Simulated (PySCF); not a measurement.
# CH3F3Si (methyltrifluorosilane) at r2SCAN/6-31G(d) (spherical functions)

What is the energy change on altering one bond length of CH3F3Si (methyltrifluorosilane) at r2SCAN/6-31G* (spherical functions)? Input form: a Python script.

The results are computed with PySCF 2.14.0.

1 further run of the same task is left out (set aside as unsound or not needed).

### Step 1. The molecule

The species is CH3F3Si (8 atoms), meant as a singlet with charge 0. As SMILES, `C[Si](F)(F)F`. The shape is that of a PBE0-D4/def2-TZVP optimisation.

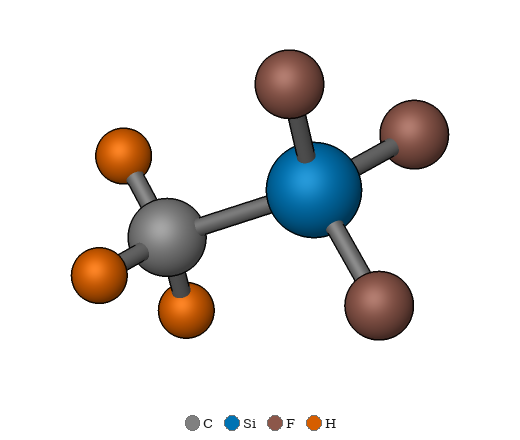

Viewed from a chosen angle; carbon grey, silicon blue, fluorine brown, hydrogen orange.

### Step 2. A single-point energy at r2SCAN/6-31G(d) (spherical functions)

Input file input.py:

```python
from pyscf import gto, dft

system = gto.Mole()
system.atom = '''
C     -1.521796    -0.345253     0.990216
Si     1.328100     0.267396    -0.862471
F      3.729186    -1.034058     0.338639
F      1.076010    -0.761560    -3.651707
F      1.916182     3.186078    -1.054089
H     -1.893884    -2.371984     1.095096
H     -1.304478     0.377756     2.910367
H     -3.155465     0.573910     0.128312
'''
system.basis = '6-31g*'
system.verbose = 3
system.unit = 'bohr'
system.max_memory = 1860
system.charge = 0
system.build()

mf = dft.RKS(system)
mf.xc = 'r2scan'
mf.conv_tol = 1e-10
mf.grids.level = 5
mf.kernel()
if not mf.converged:
    mf = mf.newton().run(mf.mo_coeff, mf.mo_occ)

e_final = mf.e_tot
print(f'total energy: {e_final:.8f} hartree')
```

The run is started by

```bash
$ OMP_NUM_THREADS=1 python input.py
```

Standard output:

```text
converged SCF energy = -628.942974414005
total energy: -628.94297441 hartree
```

Wall time 26 s (1 thread of Intel Xeon Platinum 8259CL at 2.50GHz (Skylake/Cascade Lake), shared host); peak memory 0.42 GiB.

### Step 3. The distorted shape at the same level

Input file mol.xyz:

```xyz
8
CH3F3Si
C     -1.821778     0.368259     0.015521
Si    -0.313678     0.692459    -0.964879
F      1.973400    -0.547200     0.179200
F     -0.447078     0.147959    -2.440879
F     -0.002478     2.236959    -1.066279
H     -2.018678    -0.704241     0.071021
H     -1.706778     0.750859     1.031621
H     -2.686278     0.854659    -0.440579
```

Input file input.py:

```python
from pyscf import gto, dft

mol = gto.Mole()
mol.atom = 'mol.xyz'
mol.basis = '6-31g*'
mol.max_memory = 1860
mol.verbose = 3
mol.build()

mf = dft.RKS(mol, xc='r2scan')
mf.conv_tol = 1e-10
mf.grids.level = 5
mf.kernel()
if not mf.converged:
    mf = mf.newton().run(mf.mo_coeff, mf.mo_occ)

energy = mf.e_tot
print('E = %.10f Eh' % energy)
```

The run is started by

```bash
$ OMP_NUM_THREADS=1 python input.py
```

Standard output:

```text
converged SCF energy = -628.745728919164
E = -628.7457289192 Eh
```

Run time: 40 s. Hardware: 1 thread of Intel Xeon Platinum 8259CL at 2.50GHz (Skylake/Cascade Lake), shared host; peak memory 0.42 GiB.

### Step 4. Summary of results

At r2SCAN/6-31G* (spherical functions):

| quantity | value |
| --- | --- |
| first shape: total energy | -628.94297 Eh |
| first shape: dipole moment | 2.27 D |
| first shape: HOMO energy | -9.00 eV |
| first shape: LUMO energy | 1.39 eV |
| first shape: HOMO–LUMO gap | 10.39 eV |
| distorted shape: total energy | -628.74573 Eh |
| distorted shape: dipole moment | 6.01 D |
| distorted shape: HOMO energy | -5.88 eV |
| distorted shape: LUMO energy | -4.19 eV |
| distorted shape: HOMO–LUMO gap | 1.70 eV |
| energy change with the Si2–F3 bond stretched from 1.579 to 2.842 Å | 5.367 eV |

One bond (distorted shape) is far stretched, which a spin-restricted single reference describes badly; a broken-symmetry solution may lie lower. With the Si2–F3 bond stretched from 1.579 to 2.842 Å the energy rises by 5.37 eV (518 kJ/mol). The first shape isn't relaxed at this level, so the change isn't measured from a minimum. A restricted reference can't describe the breaking bond well at this length.
